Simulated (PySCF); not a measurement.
# NMR shielding calculation, with input and output: C$_{6}$H$_{10}$AlNO

C$_{6}$H$_{10}$AlNO, computed with GIAO B3LYP/pcSseg-1 NMR shielding, non-relativistic, gas phase (PySCF 2.14.0).

The geometry comes from this level: GFN2-xTB. Figures and captions count atoms from 1; the log counts them from 0 in places.

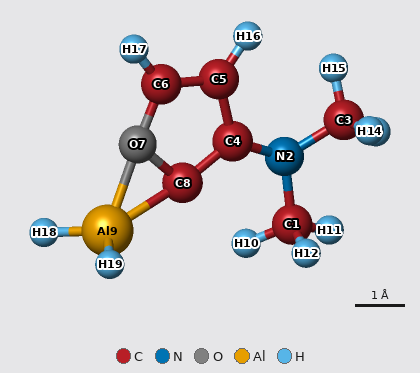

The structure (ball-and-stick view, seen at a tilt; atoms are numbered from 1 in the order of the input). Sticks mark near contacts. Bond lengths as drawn: Al–C 1.94 Å, Al–H 1.55 Å, Al–O 1.88 Å, C–C 1.36 to 1.43 Å, C–H 1.07 to 1.10 Å, C–N 1.38 to 1.44 Å and C–O 1.33 to 1.44 Å.

## The input
```
{"job": {"kind": "nmr", "xc": "B3LYP", "basis": "pcSseg-1", "pop": false}, "charge": 0, "multiplicity": 1}
C     -1.535466     1.328459    -0.717228
N     -1.336595     0.075119    -0.032019
C     -2.242314    -0.190849     1.059982
C     -0.030111    -0.339174     0.078931
C      0.446350    -1.452569     0.839860
C      1.777064    -1.561595     0.605755
O      2.183657    -0.609929    -0.237287
C      1.046119     0.202793    -0.595785
Al     2.720222     0.779615    -1.389146
H     -1.017051     1.289761    -1.675113
H     -2.600285     1.475728    -0.891246
H     -1.142235     2.183392    -0.151308
H     -3.258423     0.029325     0.733708
H     -2.022568     0.416083     1.949005
H     -2.194339    -1.242598     1.333966
H     -0.127925    -2.093129     1.478963
H      2.504204    -2.259015     0.979564
H      3.192899     0.194756    -2.741126
H      3.626992     1.783076    -0.636935
```

The first line tells a small driver script what to run in PySCF; the rest is the geometry in Å.

Run as:
```bash
OMP_NUM_THREADS=1 python <driver script> task.json out
```

## The program's output
```
coarse grid: 16488 points
cycle   1  E = -606.8260475722  dE =  1.460e+00  |g| = 5.294e-01  |ddm| = 4.087e+00
cycle   2  E = -606.7774897646  dE =  4.856e-02  |g| = 7.294e-01  |ddm| = 1.127e+00
cycle   3  E = -606.8855887135  dE = -1.081e-01  |g| = 1.565e-01  |ddm| = 6.874e-01
cycle   4  E = -606.8903327927  dE = -4.744e-03  |g| = 6.157e-02  |ddm| = 1.789e-01
cycle   5  E = -606.8912247485  dE = -8.920e-04  |g| = 2.003e-02  |ddm| = 7.568e-02
cycle   6  E = -606.8913135104  dE = -8.876e-05  |g| = 6.146e-03  |ddm| = 2.102e-02
cycle   7  E = -606.8913213969  dE = -7.887e-06  |g| = 2.226e-03  |ddm| = 5.906e-03
final grid: 155064 points
cycle   8  E = -606.9671600730  dE = -4.561e-05  |g| = 6.455e-03  |ddm| = 3.921e-02
cycle   9  E = -606.9671493952  dE =  1.068e-05  |g| = 9.133e-03  |ddm| = 1.320e-02
cycle  10  E = -606.9671693056  dE = -1.991e-05  |g| = 2.152e-03  |ddm| = 9.034e-03
cycle  11  E = -606.9671704819  dE = -1.176e-06  |g| = 2.257e-04  |ddm| = 2.129e-03
cycle  12  E = -606.9671704877  dE = -5.763e-09  |g| = 1.542e-04  |ddm| = 2.625e-04
cycle  13  E = -606.9671704928  dE = -5.142e-09  |g| = 5.095e-05  |ddm| = 1.730e-04
cycle  14  E = -606.9671704935  dE = -6.298e-10  |g| = 1.428e-05  |ddm| = 5.445e-05
```

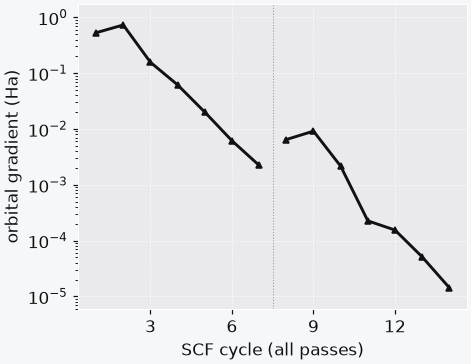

Convergence of the self-consistent field: orbital gradient against the SCF cycle. The dotted line marks the change from a coarse to the final integration grid. The first 7 cycles use a coarse grid, the final grid takes over at cycle 8, and the field converges after 14 cycles in all.

```
converged SCF energy = -606.9671704935

GIAO shielding tensors (ppm)
atom      isotropic    diamagn.    paramagn.     s11        s22        s33       span
  0 C      138.215     246.035    -107.820    112.620    122.716    179.309     66.689
  1 N      203.388     327.517    -124.129    162.739    197.519    249.905     87.166
  2 C      139.438     244.877    -105.438    114.591    123.698    180.026     65.435
  3 C       25.605     255.715    -230.109    -49.489     18.854    107.452    156.941
  4 C       68.394     254.810    -186.416    -19.163     76.116    148.229    167.392
  5 C       33.203     251.208    -218.005    -41.049     41.570     99.087    140.136
  6 O       89.424     408.804    -319.380    -48.202     44.266    272.209    320.411
  7 C       17.616     250.265    -232.649    -47.988      0.899     99.937    147.925
  8 Al     417.577     797.284    -379.707    333.141    406.620    512.971    179.830
  9 H       28.572      30.694      -2.122     23.816     27.276     34.623     10.807
 10 H       29.246      29.861      -0.615     24.608     27.789     35.341     10.734
 11 H       29.221      30.612      -1.392     26.211     26.489     34.963      8.752
 12 H       29.128      29.194      -0.066     24.702     27.442     35.240     10.538
 13 H       29.075      29.832      -0.756     25.778     26.062     35.386      9.608
 14 H       28.551      30.563      -2.012     23.487     27.635     34.533     11.046
 15 H       25.303      32.659      -7.355     22.391     24.881     28.637      6.246
 16 H       24.239      29.218      -4.979     21.291     24.877     26.549      5.258
 17 H       27.128      30.169      -3.040     24.448     24.620     32.317      7.869
 18 H       27.174      30.376      -3.202     24.483     24.692     32.346      7.863
```

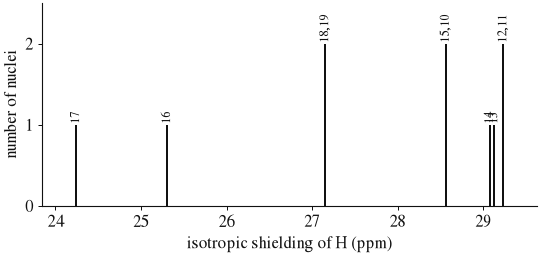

Isotropic shieldings of the hydrogen nuclei in this fixed geometry, labelled by atom number; shielding grows to the right, so chemical shift grows to the left. The least shielded is H17 (24.2 ppm), the most shielded H11 (29.2 ppm).

## Results in brief

| quantity | value |
| --- | --- |
| outcome | converged |
| total energy | −606.967170 hartree |
| HOMO | −5.44 eV |
| LUMO | −0.35 eV |
| dipole moment | 3.22 D |
| isotropic shielding, C | 17.6 to 139.4 ppm |
| isotropic shielding, N | 203.4 ppm |
| isotropic shielding, O | 89.4 ppm |
| isotropic shielding, Al | 417.6 ppm |
| isotropic shielding, H | 24.2 to 29.2 ppm |
| hardware | 1 CPU thread, shared host |
| wall time | 30 s |
| peak memory | 0.88 GiB |

Hardware: one thread of Arm Neoverse V2. The machine was shared with other jobs.
